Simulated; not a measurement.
## Molecular dynamics, with input and output: AlHF2 (part 1 of 5)

System: AlHF2.
Method: RKS PBE0/def2-SVP.

It belongs to a series of runs on one base structure; here: dynamics from the highest image of the converged band.

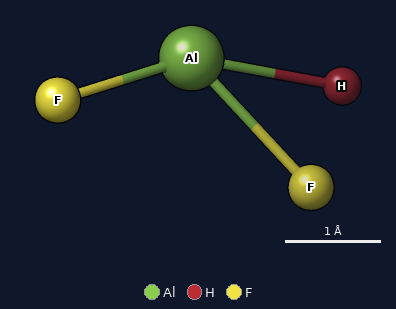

*The input geometry (ball-and-stick view, seen at a tilt). Sticks mark near contacts.*

Input file
```yaml
crystal:
  periodic: [false, false, false]
  atoms:
    - { symbol: Al, position_ang: [-0.233807, -2.9e-05, 0.408691] }
    - { symbol: H, position_ang: [1.203036, -2.2e-05, 1.334189] }
    - { symbol: F, position_ang: [1.603104, 4.3e-05, 0.150781] }
    - { symbol: F, position_ang: [-1.072733, 6.0e-06, -1.027761] }
basis:
  gaussian: { orbitals: def2-SVP }
hamiltonian:
  xc: pbe0
md:
  timestep: 0.5
  n_steps: 200
  ensemble: nve
  temperature: 300.0
  initial_velocities: maxwell_boltzmann
  seed: 8834
```

Launched with:
```bash
dft run input.yaml --threads 1 --pin off --max-ram 2048MiB --backend cpu --events-out ev --progress --plain --runs-dir out
```

What the program printed
```
Engine: dft, aarch64-unknown-linux-gnu
Functional definition: PBE0
  parameter a = 0.25
  parameter kappa = 0.804
  parameter beta = 0.06672455060314922
  exchange = (1 - a)*pbe_x(kappa = kappa, mu = beta*pi^2/3) + a*exact_x
  correlation = pbe_c(beta = beta)
501 factors; integrals over basis functions are off by at most 3.7e-4 eV
mean field evaluation 1: about -12029.4407 eV, gradient 4.4e1 eV
mean field evaluation 2: about -12020.9241 eV, gradient 8.5e1 eV
mean field evaluation 4: about -12032.7055 eV, gradient 4.1e0 eV
mean field evaluation 8: about -12032.7332 eV, gradient 1.6e-2 eV
mean field -12032.73322276 eV, -442.1947898568 hartree, gradient 4.1e-5 eV, S^2 0.000000; 0 other end points of the search recorded, 0 dependent functions left out
the calculation of the forces begins
reference -12032.73324946 eV, -442.1947908381 hartree; 16, 16 occupied and 35, 35 virtual orbitals, 501 factors
md step     0: t =     0.00 fs  T =   300.0 K  F+E_penalty+E_count = -12032.73322276 eV  E_kin = 0.077556 eV  conserved = -12032.65566676 eV  (24 SCF iters)
these checks for a lower state are left out or cut short: starts, cluster_reference, orbital_swaps, neighbouring_geometries, increment
501 factors; integrals over basis functions are off by at most 3.7e-4 eV
mean field evaluation 16: about -12032.7327 eV, gradient 9.9e-4 eV
mean field -12032.73299991 eV, -442.1947816674 hartree, gradient 2.6e-5 eV, S^2 0.000000; 0 other end points of the search recorded, 0 dependent functions left out
the calculation of the forces begins
reference -12032.73302658 eV, -442.1947826474 hartree; 16, 16 occupied and 35, 35 virtual orbitals, 501 factors
md step     1: t =     0.50 fs  T =   299.1 K  F+E_penalty+E_count = -12032.73299991 eV  E_kin = 0.077336 eV  conserved = -12032.65566396 eV  (24 SCF iters)
[... from here on the SCF iterations and repeated set-up lines of each step are left out, up to the last step ...]
md step     2: t =     1.00 fs  T =   296.4 K  F+E_penalty+E_count = -12032.73228412 eV  E_kin = 0.076625 eV  conserved = -12032.65565879 eV  (24 SCF iters)
md step     3: t =     1.50 fs  T =   292.1 K  F+E_penalty+E_count = -12032.73115251 eV  E_kin = 0.075501 eV  conserved = -12032.65565139 eV  (25 SCF iters)
md step     4: t =     2.00 fs  T =   286.5 K  F+E_penalty+E_count = -12032.72971863 eV  E_kin = 0.074077 eV  conserved = -12032.65564194 eV  (25 SCF iters)
md step     5: t =     2.50 fs  T =   280.4 K  F+E_penalty+E_count = -12032.72813007 eV  E_kin = 0.072499 eV  conserved = -12032.65563057 eV  (25 SCF iters)
md step     6: t =     3.00 fs  T =   274.4 K  F+E_penalty+E_count = -12032.72656623 eV  E_kin = 0.070949 eV  conserved = -12032.65561737 eV  (25 SCF iters)
md step     7: t =     3.50 fs  T =   269.4 K  F+E_penalty+E_count = -12032.72523698 eV  E_kin = 0.069635 eV  conserved = -12032.65560239 eV  (25 SCF iters)
md step     8: t =     4.00 fs  T =   266.1 K  F+E_penalty+E_count = -12032.72438230 eV  E_kin = 0.068797 eV  conserved = -12032.65558549 eV  (25 SCF iters)
md step     9: t =     4.50 fs  T =   265.8 K  F+E_penalty+E_count = -12032.72427398 eV  E_kin = 0.068708 eV  conserved = -12032.65556648 eV  (25 SCF iters)
md step    10: t =     5.00 fs  T =   269.5 K  F+E_penalty+E_count = -12032.72521907 eV  E_kin = 0.069674 eV  conserved = -12032.65554501 eV  (25 SCF iters)
md step    11: t =     5.50 fs  T =   278.7 K  F+E_penalty+E_count = -12032.72756583 eV  E_kin = 0.072045 eV  conserved = -12032.65552064 eV  (25 SCF iters)
md step    12: t =     6.00 fs  T =   294.8 K  F+E_penalty+E_count = -12032.73171183 eV  E_kin = 0.076219 eV  conserved = -12032.65549269 eV  (25 SCF iters)
md step    13: t =     6.50 fs  T =   319.7 K  F+E_penalty+E_count = -12032.73811466 eV  E_kin = 0.082654 eV  conserved = -12032.65546046 eV  (24 SCF iters)
md step    14: t =     7.00 fs  T =   355.4 K  F+E_penalty+E_count = -12032.74730411 eV  E_kin = 0.091881 eV  conserved = -12032.65542321 eV  (25 SCF iters)
md step    15: t =     7.50 fs  T =   404.3 K  F+E_penalty+E_count = -12032.75989540 eV  E_kin = 0.104515 eV  conserved = -12032.65538024 eV  (24 SCF iters)
md step    16: t =     8.00 fs  T =   469.1 K  F+E_penalty+E_count = -12032.77660223 eV  E_kin = 0.121271 eV  conserved = -12032.65533101 eV  (25 SCF iters)
md step    17: t =     8.50 fs  T =   553.0 K  F+E_penalty+E_count = -12032.79824759 eV  E_kin = 0.142972 eV  conserved = -12032.65527531 eV  (25 SCF iters)
md step    18: t =     9.00 fs  T =   659.7 K  F+E_penalty+E_count = -12032.82577012 eV  E_kin = 0.170557 eV  conserved = -12032.65521351 eV  (25 SCF iters)
md step    19: t =     9.50 fs  T =   793.3 K  F+E_penalty+E_count = -12032.86022239 eV  E_kin = 0.205076 eV  conserved = -12032.65514665 eV  (23 SCF iters)
md step    20: t =    10.00 fs  T =   958.1 K  F+E_penalty+E_count = -12032.90275781 eV  E_kin = 0.247681 eV  conserved = -12032.65507656 eV  (25 SCF iters)
md step    21: t =    10.50 fs  T =  1158.9 K  F+E_penalty+E_count = -12032.95460344 eV  E_kin = 0.299596 eV  conserved = -12032.65500740 eV  (25 SCF iters)
md step    22: t =    11.00 fs  T =  1400.5 K  F+E_penalty+E_count = -12033.01701061 eV  E_kin = 0.362067 eV  conserved = -12032.65494392 eV  (25 SCF iters)
md step    23: t =    11.50 fs  T =  1687.7 K  F+E_penalty+E_count = -12033.09118538 eV  E_kin = 0.436293 eV  conserved = -12032.65489272 eV  (25 SCF iters)
md step    24: t =    12.00 fs  T =  2024.3 K  F+E_penalty+E_count = -12033.17819150 eV  E_kin = 0.523329 eV  conserved = -12032.65486271 eV  (24 SCF iters)
md step    25: t =    12.50 fs  T =  2413.6 K  F+E_penalty+E_count = -12033.27882440 eV  E_kin = 0.623960 eV  conserved = -12032.65486451 eV  (23 SCF iters)
md step    26: t =    13.00 fs  T =  2856.8 K  F+E_penalty+E_count = -12033.39346142 eV  E_kin = 0.738552 eV  conserved = -12032.65490984 eV  (23 SCF iters)
md step    27: t =    13.50 fs  T =  3353.3 K  F+E_penalty+E_count = -12033.52189873 eV  E_kin = 0.866889 eV  conserved = -12032.65500934 eV  (24 SCF iters)
md step    28: t =    14.00 fs  T =  3899.2 K  F+E_penalty+E_count = -12033.66319613 eV  E_kin = 1.008024 eV  conserved = -12032.65517259 eV  (24 SCF iters)
md step    29: t =    14.50 fs  T =  4487.7 K  F+E_penalty+E_count = -12033.81555199 eV  E_kin = 1.160149 eV  conserved = -12032.65540290 eV  (23 SCF iters)
md step    30: t =    15.00 fs  T =  5108.2 K  F+E_penalty+E_count = -12033.97626039 eV  E_kin = 1.320565 eV  conserved = -12032.65569516 eV  (23 SCF iters)
md step    31: t =    15.50 fs  T =  5747.1 K  F+E_penalty+E_count = -12034.14178274 eV  E_kin = 1.485747 eV  conserved = -12032.65603581 eV  (23 SCF iters)
md step    32: t =    16.00 fs  T =  6388.4 K  F+E_penalty+E_count = -12034.30794058 eV  E_kin = 1.651538 eV  conserved = -12032.65640275 eV  (23 SCF iters)
md step    33: t =    16.50 fs  T =  7014.7 K  F+E_penalty+E_count = -12034.47021934 eV  E_kin = 1.813449 eV  conserved = -12032.65676996 eV  (23 SCF iters)
md step    34: t =    17.00 fs  T =  7608.8 K  F+E_penalty+E_count = -12034.62412795 eV  E_kin = 1.967017 eV  conserved = -12032.65711142 eV  (23 SCF iters)
md step    35: t =    17.50 fs  T =  8154.7 K  F+E_penalty+E_count = -12034.76555237 eV  E_kin = 2.108147 eV  conserved = -12032.65740543 eV  (23 SCF iters)
md step    36: t =    18.00 fs  T =  8639.2 K  F+E_penalty+E_count = -12034.89104853 eV  E_kin = 2.233412 eV  conserved = -12032.65763677 eV  (23 SCF iters)
md step    37: t =    18.50 fs  T =  9052.5 K  F+E_penalty+E_count = -12034.99803866 eV  E_kin = 2.340241 eV  conserved = -12032.65779802 eV  (23 SCF iters)
md step    38: t =    19.00 fs  T =  9388.1 K  F+E_penalty+E_count = -12035.08489794 eV  E_kin = 2.427009 eV  conserved = -12032.65788881 eV  (22 SCF iters)
md step    39: t =    19.50 fs  T =  9643.4 K  F+E_penalty+E_count = -12035.15093717 eV  E_kin = 2.493020 eV  conserved = -12032.65791677 eV  (22 SCF iters)
md step    40: t =    20.00 fs  T =  9819.0 K  F+E_penalty+E_count = -12035.19628974 eV  E_kin = 2.538396 eV  conserved = -12032.65789382 eV  (22 SCF iters)
md step    41: t =    20.50 fs  T =  9917.6 K  F+E_penalty+E_count = -12035.22174229 eV  E_kin = 2.563909 eV  conserved = -12032.65783309 eV  (22 SCF iters)
md step    42: t =    21.00 fs  T =  9944.3 K  F+E_penalty+E_count = -12035.22854794 eV  E_kin = 2.570801 eV  conserved = -12032.65774744 eV  (22 SCF iters)
md step    43: t =    21.50 fs  T =  9904.9 K  F+E_penalty+E_count = -12035.21825003 eV  E_kin = 2.560602 eV  conserved = -12032.65764785 eV  (23 SCF iters)
md step    44: t =    22.00 fs  T =  9805.8 K  F+E_penalty+E_count = -12035.19253982 eV  E_kin = 2.534998 eV  conserved = -12032.65754191 eV  (23 SCF iters)
md step    45: t =    22.50 fs  T =  9653.9 K  F+E_penalty+E_count = -12035.15316180 eV  E_kin = 2.495728 eV  conserved = -12032.65743396 eV  (22 SCF iters)
md step    46: t =    23.00 fs  T =  9455.9 K  F+E_penalty+E_count = -12035.10186373 eV  E_kin = 2.444538 eV  conserved = -12032.65732553 eV  (22 SCF iters)
md step    47: t =    23.50 fs  T =  9218.5 K  F+E_penalty+E_count = -12035.04038449 eV  E_kin = 2.383168 eV  conserved = -12032.65721605 eV  (22 SCF iters)
md step    48: t =    24.00 fs  T =  8948.5 K  F+E_penalty+E_count = -12034.97046902 eV  E_kin = 2.313365 eV  conserved = -12032.65710386 eV  (22 SCF iters)
md step    49: t =    24.50 fs  T =  8652.8 K  F+E_penalty+E_count = -12034.89389702 eV  E_kin = 2.236909 eV  conserved = -12032.65698753 eV  (22 SCF iters)
md step    50: t =    25.00 fs  T =  8338.4 K  F+E_penalty+E_count = -12034.81251080 eV  E_kin = 2.155645 eV  conserved = -12032.65686564 eV  (22 SCF iters)
md step    51: t =    25.50 fs  T =  8012.9 K  F+E_penalty+E_count = -12034.72823489 eV  E_kin = 2.071496 eV  conserved = -12032.65673865 eV  (22 SCF iters)
md step    52: t =    26.00 fs  T =  7684.0 K  F+E_penalty+E_count = -12034.64307343 eV  E_kin = 1.986465 eV  conserved = -12032.65660804 eV  (22 SCF iters)
md step    53: t =    26.50 fs  T =  7359.6 K  F+E_penalty+E_count = -12034.55908330 eV  E_kin = 1.902606 eV  conserved = -12032.65647767 eV  (22 SCF iters)
md step    54: t =    27.00 fs  T =  7047.7 K  F+E_penalty+E_count = -12034.47831356 eV  E_kin = 1.821960 eV  conserved = -12032.65635360 eV  (22 SCF iters)
md step    55: t =    27.50 fs  T =  6755.6 K  F+E_penalty+E_count = -12034.40271011 eV  E_kin = 1.746466 eV  conserved = -12032.65624438 eV  (22 SCF iters)
md step    56: t =    28.00 fs  T =  6490.1 K  F+E_penalty+E_count = -12034.33398434 eV  E_kin = 1.677823 eV  conserved = -12032.65616090 eV  (22 SCF iters)
md step    57: t =    28.50 fs  T =  6256.1 K  F+E_penalty+E_count = -12034.27345013 eV  E_kin = 1.617335 eV  conserved = -12032.65611474 eV  (23 SCF iters)
md step    58: t =    29.00 fs  T =  6056.5 K  F+E_penalty+E_count = -12034.22184635 eV  E_kin = 1.565729 eV  conserved = -12032.65611750 eV  (23 SCF iters)
md step    59: t =    29.50 fs  T =  5891.2 K  F+E_penalty+E_count = -12034.17916438 eV  E_kin = 1.522986 eV  conserved = -12032.65617878 eV  (22 SCF iters)
md step    60: t =    30.00 fs  T =  5756.6 K  F+E_penalty+E_count = -12034.14450742 eV  E_kin = 1.488203 eV  conserved = -12032.65630435 eV  (23 SCF iters)
md step    61: t =    30.50 fs  T =  5645.7 K  F+E_penalty+E_count = -12034.11600812 eV  E_kin = 1.459514 eV  conserved = -12032.65649394 eV  (23 SCF iters)
md step    62: t =    31.00 fs  T =  5547.3 K  F+E_penalty+E_count = -12034.09083289 eV  E_kin = 1.434092 eV  conserved = -12032.65674089 eV  (23 SCF iters)
md step    63: t =    31.50 fs  T =  5447.4 K  F+E_penalty+E_count = -12034.06528459 eV  E_kin = 1.408252 eV  conserved = -12032.65703245 eV  (23 SCF iters)
md step    64: t =    32.00 fs  T =  5329.0 K  F+E_penalty+E_count = -12034.03500112 eV  E_kin = 1.377650 eV  conserved = -12032.65735117 eV  (22 SCF iters)
md step    65: t =    32.50 fs  T =  5173.9 K  F+E_penalty+E_count = -12033.99524027 eV  E_kin = 1.337566 eV  conserved = -12032.65767469 eV  (22 SCF iters)
md step    66: t =    33.00 fs  T =  4964.0 K  F+E_penalty+E_count = -12033.94127056 eV  E_kin = 1.283304 eV  conserved = -12032.65796687 eV  (22 SCF iters)
md step    67: t =    33.50 fs  T =  4683.6 K  F+E_penalty+E_count = -12033.86896628 eV  E_kin = 1.210794 eV  conserved = -12032.65817240 eV  (22 SCF iters)
md step    68: t =    34.00 fs  T =  4322.6 K  F+E_penalty+E_count = -12033.77568298 eV  E_kin = 1.117467 eV  conserved = -12032.65821616 eV  (23 SCF iters)
md step    69: t =    34.50 fs  T =  3881.3 K  F+E_penalty+E_count = -12033.66139847 eV  E_kin = 1.003382 eV  conserved = -12032.65801679 eV  (23 SCF iters)
md step    70: t =    35.00 fs  T =  3374.6 K  F+E_penalty+E_count = -12033.52991459 eV  E_kin = 0.872400 eV  conserved = -12032.65751419 eV  (23 SCF iters)
md step    71: t =    35.50 fs  T =  2835.4 K  F+E_penalty+E_count = -12033.38970407 eV  E_kin = 0.732998 eV  conserved = -12032.65670580 eV  (23 SCF iters)
md step    72: t =    36.00 fs  T =  2313.9 K  F+E_penalty+E_count = -12033.25386517 eV  E_kin = 0.598186 eV  conserved = -12032.65567957 eV  (24 SCF iters)
md step    73: t =    36.50 fs  T =  1872.5 K  F+E_penalty+E_count = -12033.13869997 eV  E_kin = 0.484077 eV  conserved = -12032.65462306 eV  (24 SCF iters)
md step    74: t =    37.00 fs  T =  1574.3 K  F+E_penalty+E_count = -12033.06078272 eV  E_kin = 0.406993 eV  conserved = -12032.65378984 eV  (23 SCF iters)
md step    75: t =    37.50 fs  T =  1468.6 K  F+E_penalty+E_count = -12033.03306658 eV  E_kin = 0.379652 eV  conserved = -12032.65341502 eV  (23 SCF iters)
md step    76: t =    38.00 fs  T =  1577.0 K  F+E_penalty+E_count = -12033.06131173 eV  E_kin = 0.407697 eV  conserved = -12032.65361462 eV  (25 SCF iters)
md step    77: t =    38.50 fs  T =  1887.7 K  F+E_penalty+E_count = -12033.14232599 eV  E_kin = 0.487997 eV  conserved = -12032.65432916 eV  (25 SCF iters)
md step    78: t =    39.00 fs  T =  2357.6 K  F+E_penalty+E_count = -12033.26484714 eV  E_kin = 0.609496 eV  conserved = -12032.65535131 eV  (22 SCF iters)
md step    79: t =    39.50 fs  T =  2925.3 K  F+E_penalty+E_count = -12033.41266425 eV  E_kin = 0.756245 eV  conserved = -12032.65641877 eV  (24 SCF iters)
md step    80: t =    40.00 fs  T =  3525.1 K  F+E_penalty+E_count = -12033.56861257 eV  E_kin = 0.911300 eV  conserved = -12032.65731284 eV  (23 SCF iters)
md step    81: t =    40.50 fs  T =  4100.5 K  F+E_penalty+E_count = -12033.71796269 eV  E_kin = 1.060049 eV  conserved = -12032.65791352 eV  (23 SCF iters)
md step    82: t =    41.00 fs  T =  4611.4 K  F+E_penalty+E_count = -12033.85033597 eV  E_kin = 1.192131 eV  conserved = -12032.65820544 eV  (23 SCF iters)
md step    83: t =    41.50 fs  T =  5035.7 K  F+E_penalty+E_count = -12033.96006333 eV  E_kin = 1.301819 eV  conserved = -12032.65824482 eV  (23 SCF iters)
md step    84: t =    42.00 fs  T =  5366.4 K  F+E_penalty+E_count = -12034.04544980 eV  E_kin = 1.387335 eV  conserved = -12032.65811518 eV  (23 SCF iters)
md step    85: t =    42.50 fs  T =  5607.6 K  F+E_penalty+E_count = -12034.10757427 eV  E_kin = 1.449681 eV  conserved = -12032.65789367 eV  (23 SCF iters)
md step    86: t =    43.00 fs  T =  5769.4 K  F+E_penalty+E_count = -12034.14914165 eV  E_kin = 1.491510 eV  conserved = -12032.65763202 eV  (22 SCF iters)
md step    87: t =    43.50 fs  T =  5865.3 K  F+E_penalty+E_count = -12034.17365447 eV  E_kin = 1.516293 eV  conserved = -12032.65736102 eV  (23 SCF iters)
md step    88: t =    44.00 fs  T =  5909.8 K  F+E_penalty+E_count = -12034.18489177 eV  E_kin = 1.527792 eV  conserved = -12032.65709936 eV  (22 SCF iters)
md step    89: t =    44.50 fs  T =  5917.2 K  F+E_penalty+E_count = -12034.18658352 eV  E_kin = 1.529724 eV  conserved = -12032.65685922 eV  (23 SCF iters)
md step    90: t =    45.00 fs  T =  5901.1 K  F+E_penalty+E_count = -12034.18220176 eV  E_kin = 1.525554 eV  conserved = -12032.65664820 eV  (23 SCF iters)
md step    91: t =    45.50 fs  T =  5873.3 K  F+E_penalty+E_count = -12034.17483665 eV  E_kin = 1.518367 eV  conserved = -12032.65646964 eV  (23 SCF iters)
md step    92: t =    46.00 fs  T =  5844.1 K  F+E_penalty+E_count = -12034.16713915 eV  E_kin = 1.510816 eV  conserved = -12032.65632305 eV  (23 SCF iters)
md step    93: t =    46.50 fs  T =  5822.0 K  F+E_penalty+E_count = -12034.16131962 eV  E_kin = 1.505114 eV  conserved = -12032.65620528 eV  (23 SCF iters)
md step    94: t =    47.00 fs  T =  5814.1 K  F+E_penalty+E_count = -12034.15918388 eV  E_kin = 1.503071 eV  conserved = -12032.65611277 eV  (23 SCF iters)
md step    95: t =    47.50 fs  T =  5826.0 K  F+E_penalty+E_count = -12034.16218025 eV  E_kin = 1.506138 eV  conserved = -12032.65604218 eV  (23 SCF iters)
md step    96: t =    48.00 fs  T =  5862.0 K  F+E_penalty+E_count = -12034.17144426 eV  E_kin = 1.515454 eV  conserved = -12032.65599068 eV  (23 SCF iters)
md step    97: t =    48.50 fs  T =  5925.6 K  F+E_penalty+E_count = -12034.18783410 eV  E_kin = 1.531877 eV  conserved = -12032.65595702 eV  (23 SCF iters)
md step    98: t =    49.00 fs  T =  6018.9 K  F+E_penalty+E_count = -12034.21194989 eV  E_kin = 1.556010 eV  conserved = -12032.65594018 eV  (22 SCF iters)
md step    99: t =    49.50 fs  T =  6143.4 K  F+E_penalty+E_count = -12034.24414126 eV  E_kin = 1.588200 eV  conserved = -12032.65594109 eV  (23 SCF iters)
md step   100: t =    50.00 fs  T =  6299.5 K  F+E_penalty+E_count = -12034.28449879 eV  E_kin = 1.628538 eV  conserved = -12032.65596041 eV  (23 SCF iters)
md step   101: t =    50.50 fs  T =  6486.3 K  F+E_penalty+E_count = -12034.33283881 eV  E_kin = 1.676839 eV  conserved = -12032.65599981 eV  (23 SCF iters)
md step   102: t =    51.00 fs  T =  6702.1 K  F+E_penalty+E_count = -12034.38867665 eV  E_kin = 1.732616 eV  conserved = -12032.65606101 eV  (23 SCF iters)
md step   103: t =    51.50 fs  T =  6943.6 K  F+E_penalty+E_count = -12034.45119477 eV  E_kin = 1.795049 eV  conserved = -12032.65614618 eV  (23 SCF iters)
md step   104: t =    52.00 fs  T =  7206.2 K  F+E_penalty+E_count = -12034.51920597 eV  E_kin = 1.862949 eV  conserved = -12032.65625733 eV  (23 SCF iters)
md step   105: t =    52.50 fs  T =  7483.8 K  F+E_penalty+E_count = -12034.59111720 eV  E_kin = 1.934721 eV  conserved = -12032.65639584 eV  (23 SCF iters)
md step   106: t =    53.00 fs  T =  7768.6 K  F+E_penalty+E_count = -12034.66490266 eV  E_kin = 2.008341 eV  conserved = -12032.65656159 eV  (23 SCF iters)
md step   107: t =    53.50 fs  T =  8051.0 K  F+E_penalty+E_count = -12034.73809569 eV  E_kin = 2.081344 eV  conserved = -12032.65675210 eV  (23 SCF iters)
md step   108: t =    54.00 fs  T =  8319.9 K  F+E_penalty+E_count = -12034.80781392 eV  E_kin = 2.150852 eV  conserved = -12032.65696152 eV  (23 SCF iters)
md step   109: t =    54.50 fs  T =  8562.8 K  F+E_penalty+E_count = -12034.87083302 eV  E_kin = 2.213654 eV  conserved = -12032.65717942 eV  (23 SCF iters)
md step   110: t =    55.00 fs  T =  8766.6 K  F+E_penalty+E_count = -12034.92372563 eV  E_kin = 2.266335 eV  conserved = -12032.65739028 eV  (23 SCF iters)
md step   111: t =    55.50 fs  T =  8918.1 K  F+E_penalty+E_count = -12034.96307682 eV  E_kin = 2.305503 eV  conserved = -12032.65757390 eV  (23 SCF iters)
md step   112: t =    56.00 fs  T =  9005.4 K  F+E_penalty+E_count = -12034.98577440 eV  E_kin = 2.328068 eV  conserved = -12032.65770594 eV  (23 SCF iters)
md step   113: t =    56.50 fs  T =  9019.0 K  F+E_penalty+E_count = -12034.98935383 eV  E_kin = 2.331591 eV  conserved = -12032.65776252 eV  (23 SCF iters)
md step   114: t =    57.00 fs  T =  8953.3 K  F+E_penalty+E_count = -12034.97234423 eV  E_kin = 2.314617 eV  conserved = -12032.65772729 eV  (23 SCF iters)
md step   115: t =    57.50 fs  T =  8807.6 K  F+E_penalty+E_count = -12034.93453329 eV  E_kin = 2.276937 eV  conserved = -12032.65759580 eV  (23 SCF iters)
md step   116: t =    58.00 fs  T =  8586.1 K  F+E_penalty+E_count = -12034.87706829 eV  E_kin = 2.219688 eV  conserved = -12032.65738053 eV  (23 SCF iters)
md step   117: t =    58.50 fs  T =  8298.1 K  F+E_penalty+E_count = -12034.80232666 eV  E_kin = 2.145216 eV  conserved = -12032.65711035 eV  (23 SCF iters)
md step   118: t =    59.00 fs  T =  7955.8 K  F+E_penalty+E_count = -12034.71355776 eV  E_kin = 2.056733 eV  conserved = -12032.65682430 eV  (22 SCF iters)
```

Run time: the PBE0/def2-SVP dynamics run behind this (4 atoms in its input) took 2.5 min (wall time) on one thread of Arm Neoverse V2, with a peak memory of 0.09 GiB. The host was shared with other jobs. The program was a development build.
